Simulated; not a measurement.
# Electrostatic potential of Bi₂Te₃ quintuple layer monolayer

Bi₂Te₃ quintuple layer monolayer between vacuum on both sides (PBE-D3(BJ), 12 × 12 k-points in the plane). The curve is the electrostatic potential energy of an electron, averaged over planes parallel to the surface; zero is the valence edge.

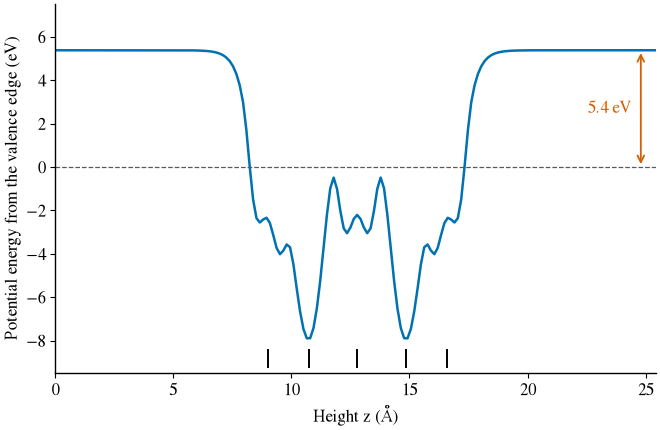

Away from the layers the potential is flat, and its height above the valence edge is the ionisation energy: 5.4 eV on both faces. The ticks at the foot mark the five atomic layers, 7.6 Å from the first to the last. Near the atoms the curve depends on how their cores are smoothed; only its flat parts count here. PBE puts the valence edge too high as a rule, so measured ionisation energies tend to be larger.

Values given without a source come from calculations.

Measured cost: 26 s on 4 threads of Intel Xeon Platinum 8259CL at 2.50GHz (Skylake/Cascade Lake), shared host (SCF, bands and DOS, PBE-D3(BJ), Bi2Te3, 5 atoms, k-mesh 12×12×1, cutoff 420 eV).
